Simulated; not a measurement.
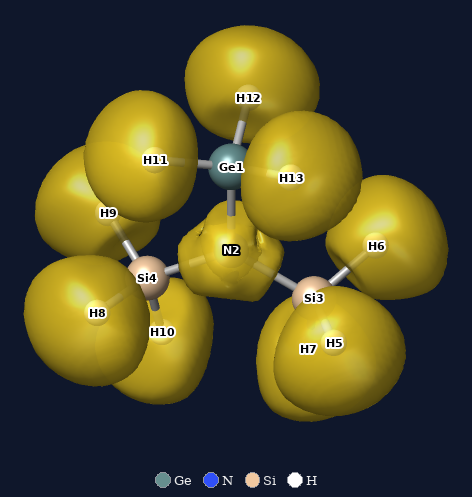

*GeH$_{9}$NSi$_{2}$ (SMILES [SiH3][N]([SiH3])[GeH3]). Isosurface of the ELF at 0.75 (yellow), seen at an oblique angle. Only the valence region is drawn (cores and ρ < 0.01 e/Å³ removed).*

Geometry: B3LYP/def2-SVP.

All numbers below come from isolated molecule in a Gaussian basis; Kohn-Sham density functional theory, functional PBE0.

Input

```
crystal:
  periodic: [false, false, false]
  atoms:
    - symbol: Ge
      position_ang: [2.467861, 0.093142, 1.337080]
    - symbol: N
      position_ang: [0.818242, 0.785077, 0.772972]
    - symbol: Si
      position_ang: [-0.105197, 1.745601, 1.915978]
    - symbol: Si
      position_ang: [0.327780, 0.493286, -0.887206]
    - symbol: H
      position_ang: [0.461495, 3.116679, 2.104658]
    - symbol: H
      position_ang: [-0.105120, 1.081616, 3.254792]
    - symbol: H
      position_ang: [-1.506946, 1.877709, 1.427270]
    - symbol: H
      position_ang: [1.090162, 1.328079, -1.866323]
    - symbol: H
      position_ang: [0.567838, -0.937337, -1.246764]
    - symbol: H
      position_ang: [-1.122943, 0.803650, -1.030566]
    - symbol: H
      position_ang: [3.392650, 0.009244, 0.105854]
    - symbol: H
      position_ang: [2.276256, -1.309612, 1.951747]
    - symbol: H
      position_ang: [3.052687, 1.055807, 2.390463]
basis:
  gaussian:
    orbitals: def2-TZVPD
hamiltonian:
  xc: {name: PBE0}
output:
  forces: true
  orbitals: {seedname: orbitals}
```

Command:

```sh
dft run input.yaml --threads 2 --pin off --max-ram 4350MiB --events-out events.jsonl --progress --plain --runs-dir runs
```

Q: What do the ELF domains correspond to?

A: At this value the surface marks out nine regions around hydrogen nuclei and one region on N in which the atom's valence shell and bonds are merged.

Values along some short contacts:
Si–N (1.76 Å): the ELF peaks at about 0.90 between the atoms, as expected for a shared but strongly polarised pair. Ge–N (1.88 Å): the ELF peaks at about 0.85 in the valence shell of N, 0.7 Å from its nucleus, and is about 0.50 at the midpoint.

The run behind this (13 atoms in its input) took 12 s of wall time on 2 threads of Intel Xeon at 2.7 GHz. The host was shared with other jobs. The program was a development build.
